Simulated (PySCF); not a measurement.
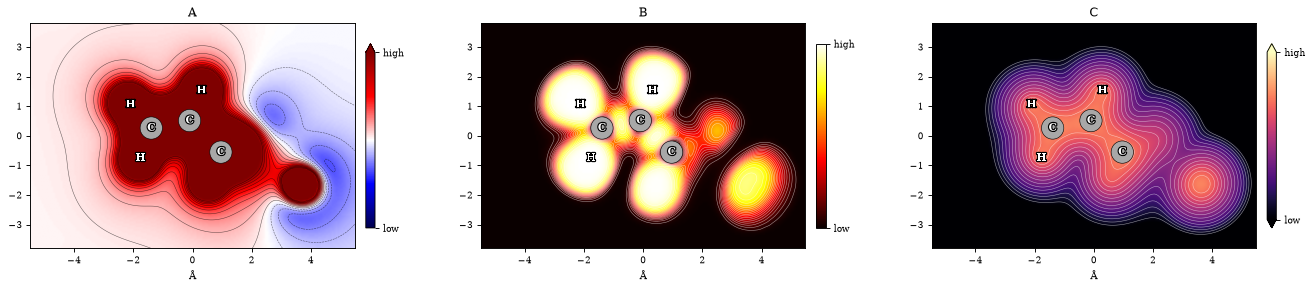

C$_{5}$H$_{8}$F$_{2}$O: 3 fields on the plane of atoms C3, C2 and H11, with unlabelled colour scales. Grey discs cover the atomic cores.

Geometry: GFN2-xTB.

Method: PBE0/pcSseg-1, SCF density, gas phase, non-relativistic in PySCF 2.14.0.

**The panels show electron density, electron localisation function and electrostatic potential in some order. Assign them.**

Panel A: electrostatic potential (strongly positive close to the atoms, with negative regions outside electron-rich atoms). Panel B: electron localisation function. Panel C: electron density. From the grid: C–C (1.32 Å): ρ is about 2.3 e/Å³ halfway; the ELF peaks at about 0.90 between the atoms (a multiple bond). C–H (1.08 Å): the density is about 2 e/Å³ at the midpoint; the ELF climbs to about 1 towards the hydrogen, as it does in any bond to H; an ordinary covalent bond to hydrogen.

Cost: the PBE0/pcSseg-1 NMR shielding run behind this (16 atoms in its input) took 54 s of wall time on one thread of Arm Neoverse N1, with a peak memory of 0.79 GiB. The host was shared, so the time is rough.
